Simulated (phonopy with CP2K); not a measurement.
# TaO₂: zone-centre modes as displacements

A single layer of TaO₂ with a hexagonal cell, 2.2 Å from its lowest to its highest nuclei, with a = 2.917 Å in the plane. Drawn are two of the zone-centre modes. The arrows give direction and relative size of each atom's displacement. Modes computed with LDA in CP2K and phonopy by finite displacements in a 1 × 1 × 1 supercell (15 × 15 × 1 k-points for the unit cell).

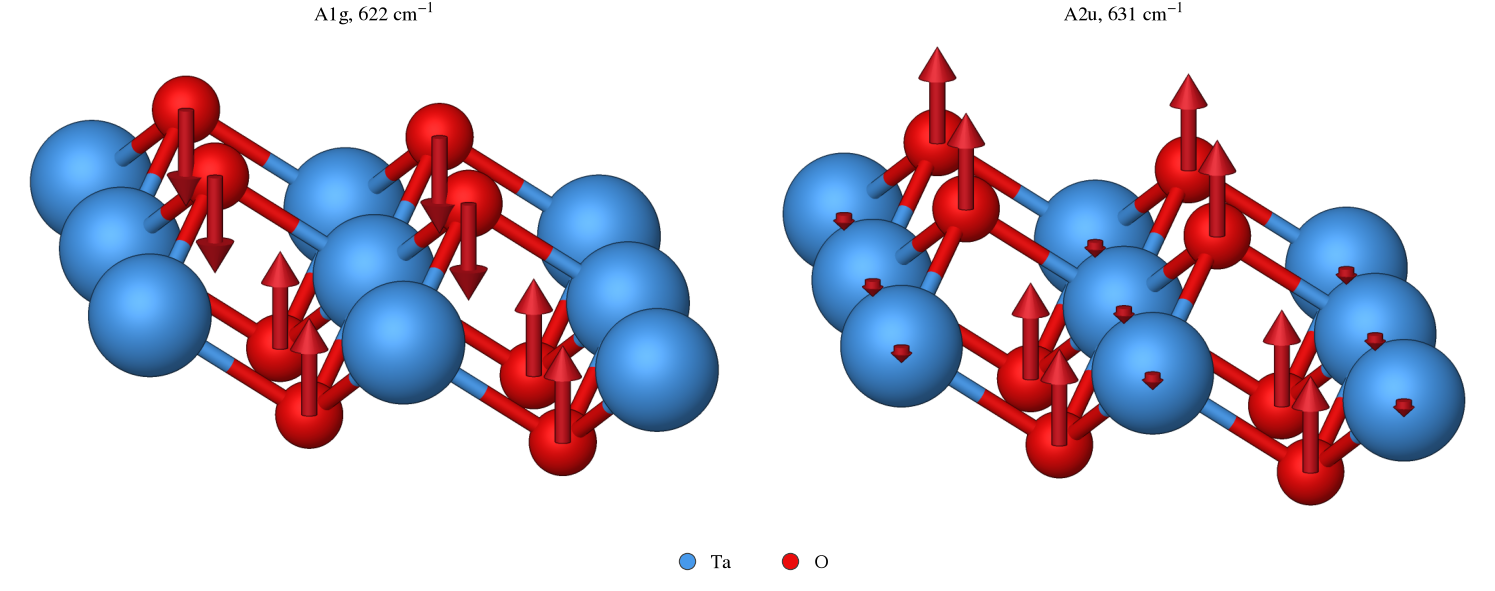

The A1g mode at 622 cm⁻¹: the Ta atom stays at rest and the O atoms move. The A2u mode at 631 cm⁻¹: O has 85 % of the kinetic energy.

Measured cost: 1.9 min on 2 threads of Arm Neoverse V1, shared host (CP2K, forces on displaced supercells, LDA, TaO2, 3 atoms, k-mesh 15×15×1, basis DZVP-MOLOPT-SR-GTH, supercell 1×1×1).
